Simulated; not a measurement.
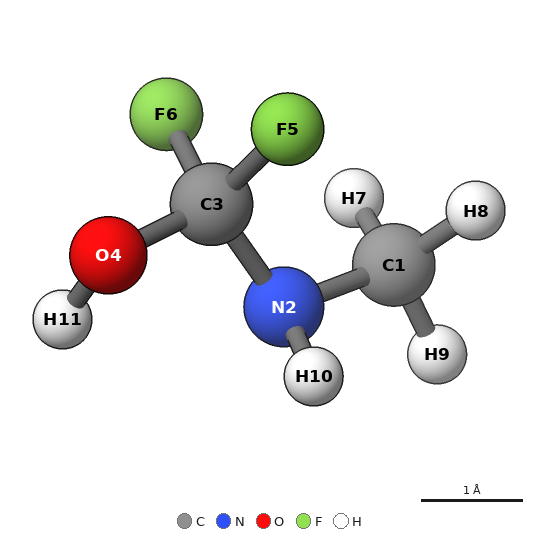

The computed structure is the end point of a PBE-D4/def2-SVP optimisation. No frequency run is at hand to confirm it as a minimum.

How are the neighbours of atom 1 arranged?

C1 has 4 neighbours (N2 at 1.46, H7 at 1.11, H8 at 1.11, H9 at 1.11 Å); the arrangement is tetrahedral.

Describe the coordination of atom 4.

O4 has 2 neighbours (C3 at 1.37, H11 at 0.98 Å); the arrangement is bent.

Describe the coordination of atom 3.

C3 has 4 neighbours (N2 at 1.42, O4 at 1.37, F5 at 1.38, F6 at 1.38 Å); the arrangement is tetrahedral.

Describe the coordination of atom 2.

N2 has 3 neighbours (C1 at 1.46, C3 at 1.42, H10 at 1.03 Å); the arrangement is trigonal pyramidal.

What is the dihedral angle C1–N2–C3–F6?

54° in size, that is gauche.

Time and hardware: a run of the calculation behind this (11 atoms in its input) took 16 s on 4 threads of Arm Neoverse V1. The host was shared, so the time is rough. The program was a development build.
